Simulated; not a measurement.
# Gaps and forces of glassy 69GeO2-31ZnO (mol %) (78 atoms) up the ladder of functionals, part 2 of 4

Aim: see how levels and forces of glassy 69GeO2-31ZnO (mol %) (78 atoms) change from semilocal to hybrid functionals, and at what cost.

Kohn-Sham DFT, PBE, PAW (set soft_2), plane waves.

The cell: 20 Ge, 9 Zn and 49 O. The quench rate of 20 K/ps far exceeds what a furnace or splat quench reaches. The starting topology of bonds comes from the classical model. The Brillouin zone is sampled at Γ only, in a cell whose shortest periodic width is 10 Å.

So far. Step 2 (Plane-wave single point): The r.m.s. force component of 1.1 eV/Å and the pressure of 6.9 GPa set the scale for the differences below.

### Step 3. Functional HSE06

HSE06 mixes in a quarter of exact exchange at short range, which counters self-interaction, at a higher cost.

This step: Kohn-Sham DFT, HSE06, PAW (set soft_2), plane waves.

input.yaml reads:

```yaml
crystal:
  lattice:
    - [10.46827, 0.0, 0.0]
    - [0.0, 10.46827, 0.0]
    - [0.0, 0.0, 10.46827]
  atoms:
    [... the 78 atom lines of step 2 ...]
kpoints:
  mp_grid: { grid: [1, 1, 1] }
hamiltonian:
  xc: hse06
scf:
  occupations: { method: fixed }
output:
  forces: true
  stress: true
  populations: true
  dos:
    method: { smearing: { sigma: 0.08 } }
    de: 0.1
    projected: { site_lists: { Ge: [Ge], O: [O], Zn: [Zn] } }
  eigenvalues: true
```

Started as:

```
dft run input.yaml --threads 4 --pin off --max-ram 8192MiB --backend cpu --events-out ev --progress --plain --runs-dir out
```

The log of the run:

```text
Warning: output.stress: scf.convergence.dr2_threshold = 1e-7 eV (the SCF's general default) is looser than the 1.6e-9 eV advised for a printed stress (1e-10 eV for each atom of the cell: 78, of which 16 are counted). What an SCF threshold leaves in a stress goes as its square root, and in the free energy as the threshold itself, and one threshold admits the most on a small cell: [...]
Warning: output.stress: scf.exx.energy_threshold = 1e-6 eV is looser than the 1.6e-7 eV advised for a stress under a hybrid functional (1e-8 eV for each atom of the cell: 78, of which 16 are counted). Every SCF of the exchange loop can meet its threshold on dr2 while the loop round them stops early: [...]
exact exchange: scf.exx.singularity resolves to wigner_seitz, which cuts the screened interaction at the faces of the exchange supercell's Wigner-Seitz cell, so that each pair interacts once, at the shortest of its separations (the periodic images that this leaves out come, [...]
[...]
davidson cushion auto → on  (no smearing: the cushion is to keep the highest requested band from converging to the state above it; pin scf.eigensolver.cushion to override)
Crystal: 78 atoms, lattice volume = 1147.162 Å³
Basis set: ecut = 420 eV, 22335 PW (Γ), exchange–correlation on 144×144×144 points (8 copies of the dense FFT grid, shifted against one another)
Bands: 419, of which v1, the nominal top of the filled ones, is band 341 counted from 1 (340 counted from 0)
Symmetry: 1 space group operations
[...]
k-points: 1
[...]
SCF iter   1: F=—  HF=-143559.989382 eV  |F-HF|=—  |Δ(HF+E_count)|=         —  Δρ=3.07e-3  dr2=9.56e-2  ethr=1.77e-3  ⟨swp⟩=10.0  Hψ=2066  notcnv=0
[...]
SCF iter   5: F=-143560.004220 eV  HF=-143560.004206 eV  |F-HF|=1.41e-5  |Δ(HF+E_count)|=   5.55e-4  Δρ=1.25e-4  dr2=1.15e-4  ethr=1.27e-7  ⟨swp⟩=3.0  Hψ=1180  notcnv=0
SCF 1 stopped early in 5 iterations: F = -143560.004220 eV  dr2 = 1.15e-4
[...]
Exchange kernel: α = 0.2500, screened, ω = 0.2079 Å⁻¹, Wigner–Seitz truncation, v(0) = 927.1662 eV·Å³, q-mesh 1×1×1, nearest image of the exchange supercell L = 10.47 Å, pair-density grid 54×54×54, without the augmentation charges, whose exchange is taken in its separable form (sized by the pseudopotential files, [...]
Frozen-core exchange: fock
SCF iter   1: F=—  HF=-143571.995830 eV  |F-HF|=—  |Δ(HF+E_count)|=         —  Δρ=1.50e-2  dr2=1.43e0  ethr=1.69e-7  ⟨swp⟩=9.0  Hψ=2563  notcnv=0
[...]
iter 8 solved again at ethr=5.22e-10 eV; its pass at ethr=2.05e-8 eV (dr2=3.56e-6 eV) is discarded
SCF iter   8: F=-143571.735034 eV  HF=-143571.735035 eV  |F-HF|=1.37e-6  |Δ(HF+E_count)|=   3.87e-5  Δρ=2.09e-5  dr2=1.35e-5  ethr=5.22e-10  ⟨swp⟩=3.0  Hψ=2150  notcnv=0
SCF 2 stopped early in 8 iterations: F = -143571.735034 eV  dr2 = 1.35e-5
  Residual-converged pass: ⟨swp⟩=3.0  Hψ=1166  notcnv=0  max |occ|·‖R‖ = 4.3e-6 eV (tolerance 6.7e-6 eV)  dr2=1.34e-5  dr2_onsite=5.32e-7  max |Δocc| = 0.0e0
hybrid outer 1: dexx = +3.624e-1 eV, tail = 1.33e-3 eV
[...]
Frozen-core exchange: fock
SCF iter   1: F=—  HF=-143571.730741 eV  |F-HF|=—  |Δ(HF+E_count)|=         —  Δρ=7.13e-5  dr2=3.74e-5  ethr=9.74e-7  ⟨swp⟩=6.0  Hψ=1008  notcnv=0
[...]
SCF iter   6: F=—  HF=-143571.730770 eV  |F-HF|=—  |Δ(HF+E_count)|=   3.07e-8  Δρ=1.48e-6  dr2=2.75e-8  ethr=1.89e-11  ⟨swp⟩=4.0  Hψ=1138  notcnv=0
SCF iter   7: F=-143571.730770 eV  HF=-143571.730770 eV  |F-HF|=5.53e-10  |Δ(HF+E_count)|=   6.52e-9  Δρ=3.14e-7  dr2=1.35e-9  ethr=5.31e-12 (applied; sched 3.36e-12)  ⟨swp⟩=3.0  Hψ=987  notcnv=0
SCF 3 converged in 7 iterations: F = -143571.730770 eV  dr2 = 1.35e-9
[...]
hybrid outer 2: dexx = +1.363e-5 eV, tail = 1.96e-7 eV, Δε = 3.23e-3 eV (about 5.81e-5 eV left of the loop's levels), ΔF = 1.05e-2 eV/Å (tail 8.99e-4)
[...]
Frozen-core exchange: fock
SCF iter   1: F=—  HF=-143571.730768 eV  |F-HF|=—  |Δ(HF+E_count)|=         —  Δρ=1.34e-6  dr2=1.43e-8  ethr=1.43e-10  ⟨swp⟩=12.0  Hψ=1166  notcnv=0
[...]
SCF iter   2: F=-143571.730768 eV  HF=-143571.730768 eV  |F-HF|=4.07e-10  |Δ(HF+E_count)|=   3.03e-9  Δρ=2.80e-7  dr2=1.66e-9  ethr=2.72e-12 (applied; sched 1.75e-12)  ⟨swp⟩=4.0  Hψ=1070  notcnv=0
SCF 4 converged in 2 iterations: F = -143571.730768 eV  dr2 = 1.66e-9
[...]
hybrid SCF converged: 3 outer / 17 inner (+5 warm-up), last move |dexx| = 6.70e-9 eV, tail = 3.64e-9 eV
Stability not checked: this state was not tested for a lower state beside it, because the functional holds exact exchange (a hybrid, or Hartree-Fock), whose exchange loop this test does not read (fock_operator; see scf.lower_state_search)
Free energy (F): -143571.730768 eV
Frozen-core exchange: fock
[...]
Internal energy: -143571.730768 eV  (E = F + TS)
E sigma→0 (E₀):  -143571.730768 eV
Fermi energy:    3.215623 eV
[...]
Σ components = -143571.730768   (vs F -143571.730768, Δ=0.00e0)
--- Forces (eV/Å), atoms counted from 1 ---
  atom   1  Ge    -0.12928302    -0.19187486    -0.53370093
  atom   2  Ge    -1.52395856    -1.08332280     0.52289923
  atom   3  Ge     1.35132435    -0.03952096    -0.40391353
  atom   4  Ge     1.45973468     1.01474155     0.75324662
[...]
atom  78  O      0.02442150     0.17068466    -1.90853898
  max |Σ_I F_I| component: 3.63e-4 eV/Å
--- Stress (GPa, compression-positive) ---
        0.362432       0.333031      -0.809938
        0.333031       2.046984      -0.393055
       -0.809938      -0.393055       1.966760
  P = ⅓ Tr σ = 1.4587 GPa (14.587 kbar)
--- Band table (eV) ---
[...]
--- Löwdin populations: 78 sites ---
  site symbol       q [e]
     0     Ge     12.3019
     1     Ge     12.3227
     2     Ge     12.3021
[...]
77      O      7.0640
  spilling = 0.005990 (of n_electrons = 682.000000)
```

It took 5.7 min on 4 threads of Intel Xeon 6975P-C (Granite Rapids), shared host; peak memory 4.1 GiB; 21 min of CPU time.

The program notes that the exchange threshold is loose for the stress and the SCF threshold is loose for the stress.

Forces differ from the reference by 207 meV/Å r.m.s., 18 % of their size; the pressure by -5.5 GPa and the gap by +1.7 eV. It took 5.7 min and 22 cycles; the reference's time can't be set against it, since the two runs asked for unlike analyses.

Numbers from this run:

| Property | Result |
| --- | --- |
| free energy | -143571.7308 eV |
| free energy per atom | -1840.6632 eV/atom |
| SCF cycles | 22 |
| pressure | 1.459 GPa |
| r.m.s. force component | 1.067 eV/Å |
| longest force | 4.008 eV/Å |
| Fermi energy | 3.216 eV |
| gap (highest filled to lowest empty level) | 3.118 eV |
| spilling of the projection | 0.00599 |

Length of the force by element and coordination:

```
element  coordination  atoms  mean length of the force (eV/Å)  spread  least   most
     Ge           all     20                             2.24   0.966  0.582   4.01
     Ge             4     19                             2.25   0.991  0.582   4.01
     Ge             5      1                             2.17       0   2.17   2.17
      O           all     49                             1.44   0.793  0.165   3.97
      O             2     33                             1.51   0.833  0.165   3.97
      O             3     14                             1.32   0.674  0.608   2.83
      O             4      2                             1.04   0.675  0.366   1.72
     Zn           all      9                             1.21   0.406  0.560   1.87
     Zn             3      2                             1.21   0.121   1.09   1.33
     Zn             4      6                             1.32   0.400  0.893   1.87
     Zn             5      1                            0.560       0  0.560  0.560
```

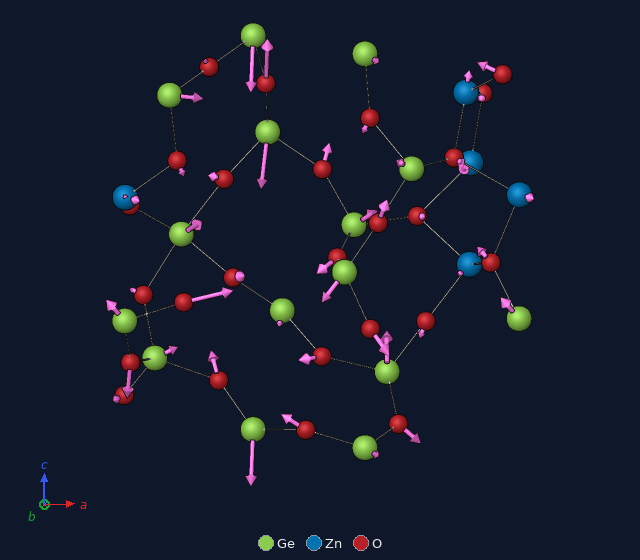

Forces as arrows; the longest in the cell is 4.01 eV/Å. Drawn is a slice 5 Å thick, seen along the normal of the ac plane.

Löwdin charges by element and coordination (they lack the spilled electrons, 0.052 e an atom on average):

```csv
element,coordination,atoms,mean charge (e),spread,least,most
Ge,all,20,1.70,0.0301,1.63,1.75
Ge,4,19,1.70,0.0296,1.63,1.75
Ge,5,1,1.66,0,1.66,1.66
O,all,49,-0.890,0.0979,-1.06,-0.780
O,2,33,-0.839,0.0574,-0.991,-0.780
O,3,14,-0.988,0.0812,-1.06,-0.833
O,4,2,-1.05,0.009,-1.05,-1.04
Zn,all,9,1.53,0.0119,1.51,1.56
Zn,3,2,1.53,1.0e-4,1.53,1.53
Zn,4,6,1.53,0.0142,1.51,1.56
Zn,5,1,1.54,0,1.54,1.54
```

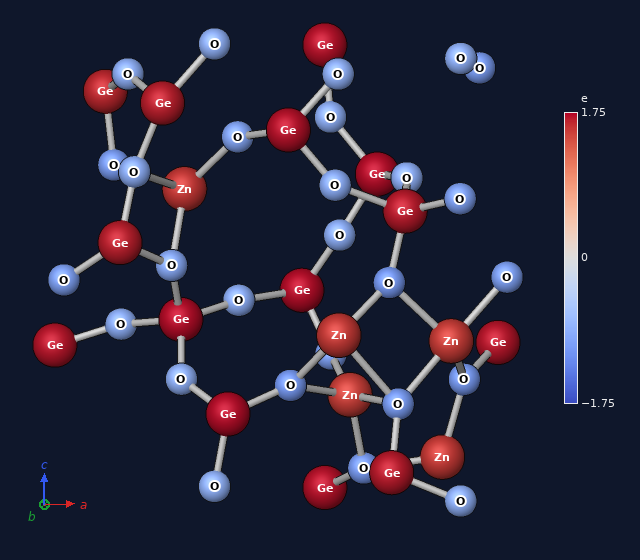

Atoms coloured by Löwdin charge. Drawn is a slice 5 Å thick, seen along the normal of the ac plane. Bonds to atoms that aren't drawn are left out.

States in the cell by windows of 1 eV, zero at the Fermi level; the larger projections on atomic orbitals stand beside the total:

```csv
from (eV),to (eV),total,O p,Zn d,Ge p
-18,-17,9.9,0.1,0.1,1.2
-17,-11,0.0,0.0,0.0,0.0
-11,-10,7.7,4.6,0.1,0.3
-10,-9,9.8,5.8,0.3,0.5
-9,-8,12.2,6.6,2.2,0.8
-8,-7,45.3,10.6,31.0,1.6
-7,-6,55.7,16.2,34.2,3.8
-6,-5,36.1,18.2,12.0,3.9
-5,-4,29.0,20.2,3.7,2.5
-4,-3,46.0,38.4,2.2,2.6
-3,-2,59.8,54.9,1.6,1.3
-2,-1,59.5,55.9,1.5,0.7
-1,0,22.1,20.9,0.4,0.3
0,1,0.9,0.9,0.0,0.0
1,2,0.0,0.0,0.0,0.0
2,3,0.1,0.0,0.0,0.0
3,4,1.9,0.1,0.0,0.0
4,5,3.7,0.6,0.0,0.4
```

The curve was stored every 0.10 eV, coarse against its broadening of 0.08 eV, so these counts are rough.

With fixed occupations the program's Fermi level is the highest filled level; weight inside the gap is the broadening of levels at its edges.

Between -26 and -18 eV lie 94 more states.

The stored curve holds about 488 of the 682 electrons; the rest, give or take the few that broadening carries across the Fermi level, lie in deeper levels below its range.

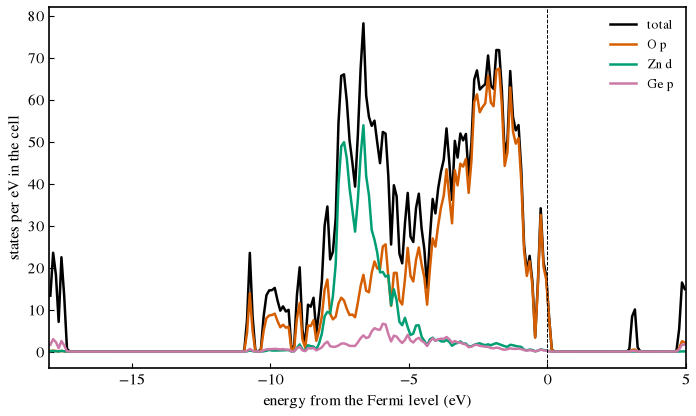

Total and projected density of states, with the broadening of the input.

The levels nearest the highest filled one (over half full), pooled over k-points and spins:

```csv
level less the highest filled one (eV),occupation
-0.555,2
-0.284,2
-0.265,2
-0.212,2
-0.106,2
0,2
3.12,0
4.84,0
4.95,0
5.15,0
5.32,0
5.52,0
```

### Step 4. Functional r2SCAN (500 eV)

The meta-GGA r2SCAN uses the kinetic energy density as well as the density and its gradient. Besides, the cutoff goes from 420 to 500 eV.

This step: Kohn-Sham DFT, r2SCAN, PAW (set soft_2), plane waves.

Changes to input.yaml since step 3:

```diff
@@ -10,3 +10,3 @@
 hamiltonian:
-  xc: hse06
+  xc: r2scan
 scf:
```

The log of the run:

```text
[...]
Crystal: 78 atoms, lattice volume = 1147.162 Å³
Basis set: ecut = 500 eV, 29039 PW (Γ), exchange–correlation on 320×320×320 points (64 copies of the dense FFT grid, shifted against one another)
Bands: 419, of which v1, the nominal top of the filled ones, is band 341 counted from 1 (340 counted from 0)
Symmetry: 1 space group operations
[...]
k-points: 1
[...]
SCF iter   1: F=—  HF=-143841.541981 eV  |F-HF|=—  |Δ(HF+E_count)|=         —  Δρ=1.24e-2  dr2=1.01e0  dr2_τ=4.01e0  ethr=1.77e-3  ⟨swp⟩=5.0  Hψ=1405  notcnv=0  defer=75
[...]
SCF iter   9: F=—  HF=-143842.400450 eV  |F-HF|=—  |Δ(HF+E_count)|=   1.23e-6  Δρ=8.59e-6  dr2=7.84e-7  dr2_τ=2.16e-8  ethr=4.65e-10  ⟨swp⟩=2.0  Hψ=552  notcnv=0  defer=70
SCF iter  10: F=-143842.400451 eV  HF=-143842.400450 eV  |F-HF|=6.26e-8  |Δ(HF+E_count)|=   4.66e-7  Δρ=2.32e-6  dr2=6.91e-8  dr2_τ=3.21e-9  ethr=1.47e-11  ⟨swp⟩=10.0  Hψ=2187  notcnv=0
SCF 1 converged in 10 iterations: F = -143842.400451 eV  dr2 = 6.91e-8
[...]
SCF converged after 10 iterations
Free energy (F): -143842.400451 eV
[...]
Internal energy: -143842.400451 eV  (E = F + TS)
E sigma→0 (E₀):  -143842.400451 eV
Fermi energy:    4.004376 eV
[...]
Σ components = -143842.400451   (vs F -143842.400451, Δ=0.00e0)
--- Forces (eV/Å), atoms counted from 1 ---
  atom   1  Ge    -0.14482008    -0.24655978    -0.54625006
  atom   2  Ge    -1.53639166    -1.07123771     0.55939633
  atom   3  Ge     1.39247152    -0.04934683    -0.34160014
  atom   4  Ge     1.42596971     0.99887491     0.76939322
[...]
atom  78  O     -0.00239431     0.17601408    -2.01848254
  max |Σ_I F_I| component: 8.92e-5 eV/Å
--- Stress (GPa, compression-positive) ---
        0.174472       0.312793      -0.714931
        0.312792       1.761144      -0.355382
       -0.714934      -0.355383       1.751257
  P = ⅓ Tr σ = 1.2290 GPa (12.290 kbar)
--- Band table (eV) ---
[...]
--- Löwdin populations: 78 sites ---
  site symbol       q [e]
     0     Ge     12.3158
     1     Ge     12.3398
     2     Ge     12.3188
[...]
77      O      7.0517
  spilling = 0.005950 (of n_electrons = 682.000000)
```

Elapsed: 39 s, on 4 threads; peak memory 3.4 GiB.

Forces differ from the reference by 152 meV/Å r.m.s., 13 % of their size; the pressure by -5.7 GPa and the gap by +0.52 eV. It took 39 s and 10 cycles; the reference's time can't be set against it, since the two runs asked for unlike analyses.

### Step 5. Functional LDA

LDA has no gradient correction and tends to overbind.

This step: Kohn-Sham DFT, LDA, PAW (set soft_2), plane waves.

Changes to input.yaml since step 4:

```diff
@@ -10,3 +10,3 @@
 hamiltonian:
-  xc: r2scan
+  xc: lda
 scf:
```

The log of the run:

```text
[...]
Crystal: 78 atoms, lattice volume = 1147.162 Å³
Basis set: ecut = 420 eV, 22335 PW (Γ)
Bands: 419, of which v1, the nominal top of the filled ones, is band 341 counted from 1 (340 counted from 0)
Symmetry: 1 space group operations
[...]
k-points: 1
[...]
SCF iter   1: F=—  HF=-140724.126164 eV  |F-HF|=—  |Δ(HF+E_count)|=         —  Δρ=1.51e-2  dr2=2.31e0  ethr=1.77e-3  ⟨swp⟩=5.0  Hψ=1399  notcnv=0  defer=74
[...]
SCF iter  10: F=—  HF=-140723.462138 eV  |F-HF|=—  |Δ(HF+E_count)|=   2.78e-7  Δρ=5.40e-6  dr2=2.87e-7  ethr=1.47e-11  ⟨swp⟩=12.0  Hψ=2101  notcnv=0
SCF iter  11: F=-140723.462138 eV  HF=-140723.462138 eV  |F-HF|=8.29e-9  |Δ(HF+E_count)|=   3.98e-8  Δρ=9.88e-7  dr2=1.54e-8  ethr=1.47e-11  ⟨swp⟩=2.0  Hψ=1231  notcnv=0
SCF 1 converged in 11 iterations: F = -140723.462138 eV  dr2 = 1.54e-8
[...]
SCF converged after 11 iterations
Free energy (F): -140723.462138 eV
[...]
Internal energy: -140723.462138 eV  (E = F + TS)
E sigma→0 (E₀):  -140723.462138 eV
Fermi energy:    3.993610 eV
[...]
Σ components = -140723.462138   (vs F -140723.462138, Δ=0.00e0)
--- Forces (eV/Å), atoms counted from 1 ---
  atom   1  Ge    -0.13842077    -0.23915169    -0.51939830
  atom   2  Ge    -1.47575404    -1.02164347     0.57124908
  atom   3  Ge     1.35876941    -0.09991765    -0.32676612
  atom   4  Ge     1.30743955     0.91793177     0.76169690
[...]
atom  78  O     -0.05245406     0.07126240    -2.19706030
  max |Σ_I F_I| component: 1.14e-4 eV/Å
--- Stress (GPa, compression-positive) ---
       -2.631749       0.291555      -0.800009
        0.291555      -1.073558      -0.256388
       -0.800009      -0.256388      -1.294845
  P = ⅓ Tr σ = -1.6667 GPa (-16.667 kbar)
--- Band table (eV) ---
[...]
--- Löwdin populations: 78 sites ---
  site symbol       q [e]
     0     Ge     12.4477
     1     Ge     12.4669
     2     Ge     12.4484
[...]
77      O      6.9885
  spilling = 0.006144 (of n_electrons = 682.000000)
```

Elapsed: 17 s, on 4 threads; peak memory 1.6 GiB; 59 s of CPU time.

Forces differ from the reference by 186 meV/Å r.m.s., 16 % of their size; the pressure by -8.6 GPa and the gap by -0.11 eV.

### Step 6. Functional PBE0

PBE0 mixes in a quarter of exact exchange at all ranges.

This step: Kohn-Sham DFT, PBE0, PAW (set soft_2), plane waves.

Changes to input.yaml since step 5:

```diff
@@ -10,3 +10,3 @@
 hamiltonian:
-  xc: lda
+  xc: pbe0
 scf:
```

The log of the run:

```text
[...]
Crystal: 78 atoms, lattice volume = 1147.162 Å³
Basis set: ecut = 420 eV, 22335 PW (Γ), exchange–correlation on 144×144×144 points (8 copies of the dense FFT grid, shifted against one another)
Bands: 419, of which v1, the nominal top of the filled ones, is band 341 counted from 1 (340 counted from 0)
Symmetry: 1 space group operations
[...]
k-points: 1
[...]
SCF iter   1: F=—  HF=-143559.946254 eV  |F-HF|=—  |Δ(HF+E_count)|=         —  Δρ=3.04e-3  dr2=9.47e-2  ethr=1.77e-3  ⟨swp⟩=10.0  Hψ=2064  notcnv=0
[...]
SCF iter   5: F=-143559.961733 eV  HF=-143559.961720 eV  |F-HF|=1.35e-5  |Δ(HF+E_count)|=   5.57e-4  Δρ=1.25e-4  dr2=1.17e-4  ethr=1.25e-7  ⟨swp⟩=4.0  Hψ=1180  notcnv=0
SCF 1 stopped early in 5 iterations: F = -143559.961733 eV  dr2 = 1.17e-4
[...]
Frozen-core exchange: fock
SCF iter   1: F=—  HF=-143576.647856 eV  |F-HF|=—  |Δ(HF+E_count)|=         —  Δρ=1.40e-2  dr2=1.25e0  ethr=1.71e-7  ⟨swp⟩=9.0  Hψ=2545  notcnv=0
[...]
SCF iter   7: F=-143576.562751 eV  HF=-143576.562782 eV  |F-HF|=3.09e-5  |Δ(HF+E_count)|=   4.65e-4  Δρ=5.90e-5  dr2=8.34e-5  ethr=5.43e-9  ⟨swp⟩=3.0  Hψ=1987  notcnv=0
SCF 2 stopped early in 7 iterations: F = -143576.562751 eV  dr2 = 8.34e-5
[...]
hybrid outer 1: dexx = +4.675e-1 eV, tail = 1.52e-3 eV
Frozen-core exchange: fock
SCF iter   1: F=—  HF=-143576.559013 eV  |F-HF|=—  |Δ(HF+E_count)|=         —  Δρ=7.34e-5  dr2=4.33e-5  ethr=1.12e-6  ⟨swp⟩=6.0  Hψ=1007  notcnv=0
[...]
SCF iter   6: F=—  HF=-143576.559047 eV  |F-HF|=—  |Δ(HF+E_count)|=   1.80e-8  Δρ=1.34e-6  dr2=2.07e-8  ethr=1.26e-11  ⟨swp⟩=4.0  Hψ=1191  notcnv=0
SCF iter   7: F=-143576.559047 eV  HF=-143576.559047 eV  |F-HF|=5.82e-11  |Δ(HF+E_count)|=   5.50e-9  Δρ=2.66e-7  dr2=2.54e-9  ethr=5.37e-12 (applied; sched 2.72e-12)  ⟨swp⟩=3.0  Hψ=982  notcnv=0
SCF 3 converged in 7 iterations: F = -143576.559047 eV  dr2 = 2.54e-9
[...]
Frozen-core exchange: fock
SCF iter   1: F=—  HF=-143576.559046 eV  |F-HF|=—  |Δ(HF+E_count)|=         —  Δρ=1.51e-6  dr2=2.09e-8  ethr=1.43e-10  ⟨swp⟩=12.0  Hψ=1143  notcnv=0
[...]
SCF iter   2: F=-143576.559046 eV  HF=-143576.559046 eV  |F-HF|=2.33e-10  |Δ(HF+E_count)|=   3.73e-9  Δρ=3.58e-7  dr2=2.51e-9  ethr=2.76e-12 (applied; sched 2.31e-12)  ⟨swp⟩=4.0  Hψ=1151  notcnv=0
SCF 4 converged in 2 iterations: F = -143576.559046 eV  dr2 = 2.51e-9
[...]
Free energy (F): -143576.559046 eV
Frozen-core exchange: fock
[...]
Internal energy: -143576.559046 eV  (E = F + TS)
E sigma→0 (E₀):  -143576.559046 eV
Fermi energy:    2.807920 eV
[...]
Σ components = -143576.559046   (vs F -143576.559046, Δ=-2.91e-11)
--- Forces (eV/Å), atoms counted from 1 ---
  atom   1  Ge    -0.13162903    -0.18954433    -0.53772660
  atom   2  Ge    -1.52460601    -1.08282182     0.52159530
  atom   3  Ge     1.35398713    -0.04025175    -0.40716509
  atom   4  Ge     1.46304210     1.01608168     0.75537745
[...]
atom  78  O      0.02407964     0.16809298    -1.91807997
  max |Σ_I F_I| component: 3.39e-4 eV/Å
--- Stress (GPa, compression-positive) ---
        0.269948       0.335421      -0.811649
        0.335421       1.955884      -0.391432
       -0.811649      -0.391432       1.870975
  P = ⅓ Tr σ = 1.3656 GPa (13.656 kbar)
--- Band table (eV) ---
[...]
--- Löwdin populations: 78 sites ---
  site symbol       q [e]
     0     Ge     12.3024
     1     Ge     12.3231
     2     Ge     12.3024
[...]
77      O      7.0638
  spilling = 0.005989 (of n_electrons = 682.000000)
```

Elapsed: 5.4 min, on 4 threads; peak memory 4.1 GiB.

Forces differ from the reference by 206 meV/Å r.m.s., 18 % of their size; the pressure by -5.6 GPa and the gap by +2.5 eV. It took 5.4 min and 21 cycles; the reference's time can't be set against it, since the two runs asked for unlike analyses.

[end of part 2 of 4]

[Logs are printed without paths, hosts, clocks, repeated set-up lines and the standing remarks that a program may print on its own settings, such as how far it seeks lower states.]

[Hosts, paths, dates, database ids (printed as entryN), source tags and the programs' standing remarks are cut or masked in the printed files.]
